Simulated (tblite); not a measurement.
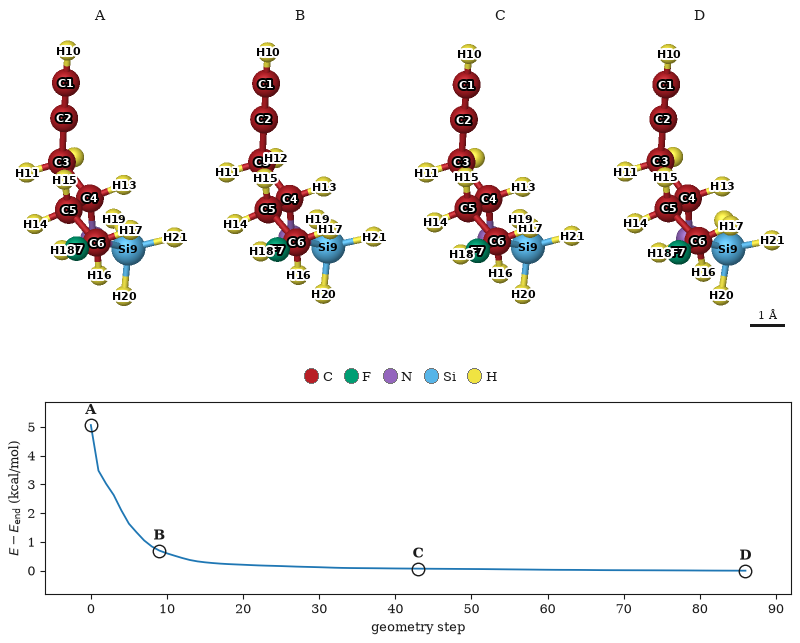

Frames of a relaxation of C6H12FNSi, marked on the history of the run. A ball-and-stick model, seen from a free direction.

All numbers below come from GFN2-xTB geometry optimisation, gas phase (tblite). 

**What happens along the run?**

Over 86 geometry steps the energy falls by 5.07 kcal/mol. The largest move after the best rigid fit is that of an H atom, 0.33 Å. By element the largest moves are H 0.33 Å, F 0.15 Å, N 0.13 Å, C 0.10 Å, Si 0.04 Å. Near-neighbour distances that change, for instance: C–H 1.076 → 1.049 Å, C–N 1.467 → 1.441 Å, H–Si 1.487 → 1.462 Å, N–Si 1.696 → 1.719 Å. Bond angles that change, for instance: Si–N–H 108.5° → 118.1°, N–Si–H 107.1° → 115.3°, N–Si–H 107.3° → 104.0°. From step 0 to 9: an H atom moves most (0.15 Å), energy −4.37 kcal/mol. From step 9 to 43: an H atom moves most (0.12 Å), energy −0.63 kcal/mol. From step 43 to 86: an H atom moves most (0.17 Å), energy −0.07 kcal/mol.

The GFN2-xTB geometry optimisation behind this (21 atoms in its input) needed 1.2 s of wall time on one thread of Arm Neoverse N1, with a peak memory of 0.18 GiB. The host was shared with other jobs.
